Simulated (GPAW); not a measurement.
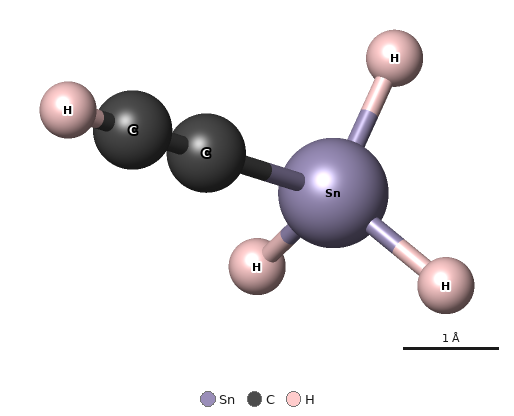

*The input geometry (ball-and-stick view, seen at a tilt). Sticks mark near contacts.*

**Molecular dynamics of C$_{2}$H$_{4}$Sn**

System: C$_{2}$H$_{4}$Sn (Sn(CCH)H3), SMILES [H][Sn]([H])([H])[C]#C.
Method: OLYP/szp(dzp), RKS, scalar-relativistic datasets (GPAW 26.7.0).

The geometry comes from this level: GFN2-xTB.

Input (gs.py)
```python
import numpy as np
from ase import Atoms, units
from ase.md.andersen import Andersen
from ase.md.velocitydistribution import MaxwellBoltzmannDistribution, Stationary, ZeroRotation
from gpaw import GPAW, setup_paths
from gpaw.atom.configurations import parameters
from gpaw.atom.generator import Generator

# Geometry
atoms = Atoms("SnCCHHHH",
    positions=[[ -0.007330,  -0.006120,  -1.150470],
               [ -0.001510,   0.004980,   0.909150],
               [  0.009030,   0.014060,   2.110210],
               [  0.020010,   0.019930,   3.162790],
               [  1.557680,  -0.008800,  -1.676400],
               [ -0.793740,   1.343520,  -1.685320],
               [ -0.784140,  -1.367570,  -1.669960]])
atoms.center(vacuum=5.0)

# No datasets are shipped for this functional: make them
for symbol in ["C", "H", "Sn"]:
    Generator(symbol, xcname="GGA_X_OPTX+GGA_C_LYP", scalarrel=True, nofiles=True, txt=None).run(**parameters[symbol])
setup_paths.insert(0, ".")

# Ground state
calc = GPAW(mode="lcao",
            basis="szp(dzp)",
            nbands="150%",
            convergence={"bands": "all"},
            symmetry="off",
            maxiter=60,
            xc="GGA_X_OPTX+GGA_C_LYP",
            h=0.18,
            txt="gs.txt")
atoms.calc = calc

rng = np.random.default_rng(925)
MaxwellBoltzmannDistribution(atoms, temperature_K=300, rng=rng)
Stationary(atoms)
ZeroRotation(atoms)
dyn = Andersen(atoms, timestep=1.0 * units.fs, temperature_K=300, andersen_prob=0.05, rng=rng, trajectory="md.traj", logfile="-")
dyn.run(20)
```

Launch command:
```bash
python gs.py > gs.log
```

What the program printed
```
DeprecationWarning: Use thermalize_momenta
Time[ps]      Etot[eV]     Epot[eV]     Ekin[eV]    T[K]
0.0000         -25.9093     -26.2114       0.3021   333.9
0.0010         -25.9091     -26.1153       0.2062   227.9
0.0020         -25.8700     -26.2076       0.3376   373.1
0.0030         -25.8439     -26.3100       0.4661   515.2
0.0040         -25.8427     -26.3839       0.5412   598.2
0.0050         -25.8640     -26.4434       0.5795   640.4
0.0060         -25.8657     -26.4682       0.6025   665.8
0.0070         -25.8654     -26.4292       0.5638   623.1
0.0080         -25.8638     -26.3256       0.4618   510.4
0.0090         -26.0731     -26.2445       0.1714   189.4
0.0100         -26.0725     -26.2052       0.1327   146.7
0.0110         -26.0757     -26.2245       0.1488   164.4
0.0120         -26.0358     -26.3052       0.2695   297.8
0.0130         -26.0404     -26.4248       0.3844   424.9
0.0140         -26.0418     -26.5182       0.4764   526.5
0.0150         -26.0408     -26.5155       0.4748   524.7
0.0160         -26.0034     -26.4364       0.4331   478.6
0.0170         -25.9995     -26.3484       0.3490   385.7
0.0180         -25.9997     -26.3103       0.3105   343.2
0.0190         -26.0103     -26.3276       0.3173   350.7
0.0200         -25.9807     -26.3663       0.3856   426.2
```

Trajectory as extended XYZ (Å, eV, eV/Å), 14 of the 21 frames kept, from step=0 to step=20
```
7
Properties=species:S:1:pos:R:3:forces:R:3 step=0 time_fs=0.0 energy=-26.21139 temperature=333.9
Sn    5.7864    6.3614    5.5348    0.0018  -0.0044   0.2546
C     5.7922    6.3726    7.5945   -0.0446  -0.0301  -3.9197
C     5.8028    6.3816    8.7955    0.0088   0.0192   1.2926
H     5.8137    6.3875    9.8481    0.0346   0.0230   3.6046
H     7.3514    6.3588    5.0089    1.3894   0.0043  -0.4097
H     5.0000    7.7111    5.0000   -0.6956   1.1919  -0.4067
H     5.0096    5.0000    5.0154   -0.6947  -1.2019  -0.3957
7
Properties=species:S:1:pos:R:3:forces:R:3 step=2 time_fs=2.0 energy=-26.20756 temperature=373.1
Sn    5.7867    6.3620    5.5336    0.6549  -0.7866   0.2985
C     5.7854    6.3588    7.6064   -0.0773  -0.1757  -6.5900
C     5.8056    6.3902    8.7871    0.0716   0.1265   4.7462
H     5.8076    6.4239    9.8594    0.0155   0.0625   2.6380
H     7.4064    6.3600    5.0207    0.6616  -0.0057  -0.2161
H     4.9975    7.6987    5.0574   -0.9141   1.5943  -0.5708
H     4.9812    4.9714    5.0385   -0.4388  -0.7928  -0.2925
7
Properties=species:S:1:pos:R:3:forces:R:3 step=3 time_fs=3.0 energy=-26.30999 temperature=515.2
Sn    5.7870    6.3619    5.5332    0.7498  -0.9073   0.0660
C     5.7815    6.3529    7.6079   -0.0912  -0.2760  -7.3873
C     5.8067    6.3960    8.7823    0.1095   0.2947   7.7543
H     5.8044    6.4442    9.9125    0.0157  -0.0003   0.3893
H     7.4451    6.3617    5.0260    0.2097  -0.0095  -0.0985
H     4.9830    7.7162    5.0812   -0.7810   1.3626  -0.5251
H     4.9596    4.9456    5.0485   -0.2222  -0.4666  -0.2121
7
Properties=species:S:1:pos:R:3:forces:R:3 step=5 time_fs=5.0 energy=-26.44344 temperature=640.4
Sn    5.7877    6.3616    5.5322    0.5221  -0.6695  -0.7285
C     5.7734    6.3406    7.5938   -0.0375  -0.2452  -3.9637
C     5.8091    6.4085    8.7922    0.0475   0.3591   6.9972
H     5.7986    6.4673   10.0149    0.0431  -0.1027  -1.9631
H     7.5244    6.3651    5.0346   -0.5552  -0.0008   0.0471
H     4.9340    7.7866    5.1146   -0.2051   0.4437  -0.2808
H     4.9119    4.8841    5.0632    0.1779   0.2150  -0.0784
7
Properties=species:S:1:pos:R:3:forces:R:3 step=6 time_fs=6.0 energy=-26.46821 temperature=665.8
Sn    5.7882    6.3614    5.5317    0.3235  -0.4512  -1.1599
C     5.7694    6.3342    7.5810    0.0381  -0.0902  -0.7446
C     5.8104    6.4153    8.8061   -0.0320   0.2036   4.2461
H     5.7962    6.4691   10.0417    0.0489  -0.0945  -2.1995
H     7.5578    6.3668    5.0394   -0.7797   0.0034   0.0819
H     4.9050    7.8306    5.1267    0.0714  -0.0365  -0.1783
H     4.8898    4.8550    5.0691    0.3365   0.4930  -0.0336
7
Properties=species:S:1:pos:R:3:forces:R:3 step=8 time_fs=8.0 energy=-26.32564 temperature=510.4
Sn    5.7891    6.3609    5.5303   -0.0358  -0.0514  -1.8343
C     5.7614    6.3213    7.5560    0.2203   0.2884   4.9608
C     5.8128    6.4291    8.8418   -0.2011  -0.2595  -1.9244
H     5.7929    6.4703   10.0344    0.0389  -0.0357  -1.2465
H     7.6005    6.3703    5.0513   -1.0567   0.0019   0.0946
H     4.8515    7.9136    5.1464    0.5031  -0.7645  -0.0449
H     4.8562    4.8128    5.0801    0.5296   0.8259   0.0006
7
Properties=species:S:1:pos:R:3:forces:R:3 step=9 time_fs=9.0 energy=-26.24447 temperature=189.4
Sn    5.7891    6.3606    5.5307   -0.1499   0.1030  -2.0000
C     5.7598    6.3151    7.5498    0.2576   0.3750   5.7390
C     5.8160    6.4358    8.8437   -0.2365  -0.3697  -3.2125
H     5.7940    6.4701   10.0107    0.0323  -0.0047  -0.5943
H     7.6093    6.3720    5.0600   -1.0949  -0.0008   0.0867
H     4.8332    7.9456    5.1567    0.6242  -0.9445  -0.0179
H     4.8489    4.8031    5.0869    0.5628   0.8808  -0.0102
7
Properties=species:S:1:pos:R:3:forces:R:3 step=11 time_fs=11.0 energy=-26.22445 temperature=164.4
Sn    5.7890    6.3602    5.5311   -0.3349   0.3409  -1.9089
C     5.7573    6.3037    7.5514    0.2796   0.4417   5.5107
C     5.8218    6.4482    8.8392   -0.2500  -0.5276  -4.5848
H     5.7970    6.4701    9.9543    0.0078   0.0532   1.0012
H     7.5957    6.3755    5.0795   -0.9762  -0.0025   0.0316
H     4.8215    7.9812    5.1768    0.7166  -1.1356  -0.0077
H     4.8503    4.8089    5.1001    0.5317   0.8409  -0.0513
7
Properties=species:S:1:pos:R:3:forces:R:3 step=12 time_fs=12.0 energy=-26.30525 temperature=297.8
Sn    5.7884    6.3599    5.5310   -0.4176   0.4554  -1.6596
C     5.7559    6.2985    7.5591    0.2697   0.3821   4.4271
C     5.8292    6.4537    8.8315   -0.2176  -0.4818  -3.9873
H     5.7981    6.4706    9.9368    0.0091   0.0691   1.3440
H     7.5740    6.3877    5.0899   -0.7933  -0.0171  -0.0161
H     4.8284    7.9829    5.1868    0.6959  -1.1323  -0.0197
H     4.8584    4.8240    5.1061    0.4601   0.7283  -0.0897
7
Properties=species:S:1:pos:R:3:forces:R:3 step=14 time_fs=14.0 energy=-26.51823 temperature=526.5
Sn    5.7872    6.3594    5.5304   -0.5830   0.6456  -0.8630
C     5.7537    6.2888    7.5835    0.0943   0.0099   0.3150
C     5.8435    6.4637    8.8080   -0.1008  -0.0962   0.7538
H     5.8009    6.4737    9.9446    0.0738   0.0885   0.2360
H     7.5100    6.4116    5.1096   -0.2284  -0.0330  -0.1598
H     4.8617    7.9546    5.2060    0.5376  -0.9185  -0.0698
H     4.8867    4.8734    5.1148    0.2047   0.2999  -0.2230
7
Properties=species:S:1:pos:R:3:forces:R:3 step=15 time_fs=15.0 energy=-26.51555 temperature=524.7
Sn    5.7865    6.3593    5.5300   -0.6452   0.6926  -0.3926
C     5.7527    6.2840    7.5970   -0.0566  -0.3108  -2.2576
C     5.8506    6.4685    8.7959    0.0361   0.2064   3.8854
H     5.8031    6.4765    9.9593    0.1220   0.1014  -0.5702
H     7.4731    6.4230    5.1175    0.1551  -0.0407  -0.2431
H     4.8865    7.9266    5.2148    0.3663  -0.6880  -0.1163
H     4.9045    4.9035    5.1162    0.0308   0.0035  -0.3073
7
Properties=species:S:1:pos:R:3:forces:R:3 step=17 time_fs=17.0 energy=-26.34841 temperature=385.7
Sn    5.7839    6.3592    5.5291   -0.4754   0.5507   0.4571
C     5.7550    6.2735    7.6168   -0.3705  -0.8536  -5.7410
C     5.8693    6.4788    8.7831    0.2820   0.7413   7.5754
H     5.8159    6.4852    9.9676    0.1810   0.1312  -1.1391
H     7.4118    6.4449    5.1255    0.8987  -0.0293  -0.4019
H     4.9494    7.8539    5.2284   -0.1244   0.1207  -0.2531
H     4.9436    4.9607    5.1093   -0.3717  -0.6751  -0.4901
7
Properties=species:S:1:pos:R:3:forces:R:3 step=18 time_fs=18.0 energy=-26.31027 temperature=343.2
Sn    5.7826    6.3592    5.5287   -0.2483   0.2923   0.7444
C     5.7557    6.2674    7.6203   -0.3864  -0.8588  -5.5785
C     5.8789    6.4848    8.7854    0.3277   0.7457   6.9988
H     5.8247    6.4914    9.9558    0.1743   0.1389  -0.7791
H     7.3922    6.4553    5.1241    1.1590  -0.0250  -0.4486
H     4.9804    7.8169    5.2320   -0.4389   0.6539  -0.3577
H     4.9587    4.9813    5.0993   -0.5489  -0.9454  -0.5740
7
Properties=species:S:1:pos:R:3:forces:R:3 step=20 time_fs=20.0 energy=-26.36626 temperature=426.2
Sn    5.7801    6.3588    5.5278    0.2065  -0.5992   0.7830
C     5.7566    6.2562    7.6158   -0.0784  -0.2799  -2.0232
C     5.8991    6.5014    8.8060    0.0431   0.1325   1.6602
H     5.8475    6.4869    9.9182    0.0994   0.1542   1.0160
H     7.3874    6.4785    5.1093    1.1306  -0.0820  -0.4211
H     5.0274    7.7699    5.2289   -0.9454   1.5666  -0.5092
H     4.9349    4.9973    5.0634   -0.4503  -0.8553  -0.5115
```

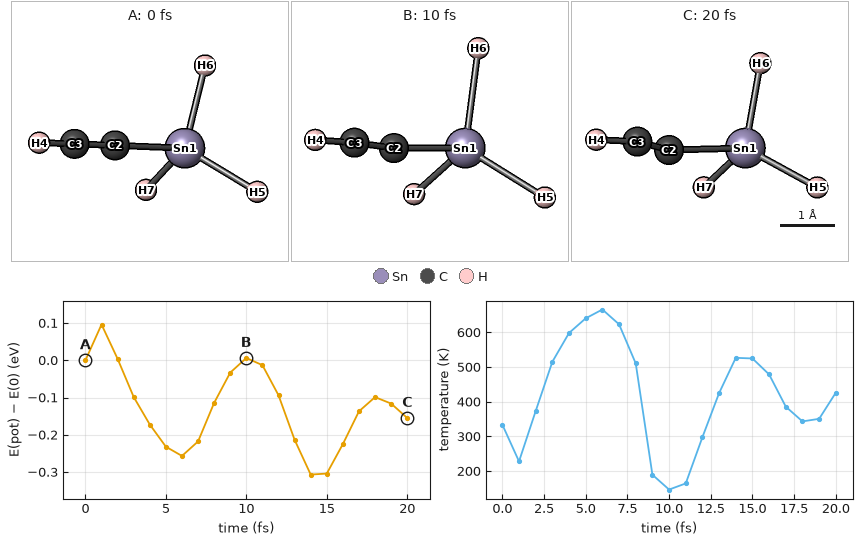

*Frames of the molecular dynamics (ball-and-stick, seen at a tilt) above the curves, on which the letters mark them.*

The trajectory kept here has 21 frames over 20 fs. The temperature starts at 334 K, ranges from 147 to 666 K and averages 370 K over the second half. The potential energy ends 0.155 eV below its first value. After an unweighted best fit of the last frame on the first, the root-mean-square displacement is 0.12 Å.

Summary

- outcome: finished
- mean temperature over the second half: 370 K
- trajectory: 21 frames kept, 20 fs
- basis functions (step not recorded): 48
- hardware: 1 thread of Arm Neoverse V2, 24 GiB of memory available, shared host
- wall time: 2.2 min
- peak memory: 0.93 GiB

Settings chosen away from the usual ones: conv set to {"bands": "all"}; nbands set to 150%. The record of the run, not the program, notes: datasets made with stock radii, not tested. So short a trajectory is not equilibrated.
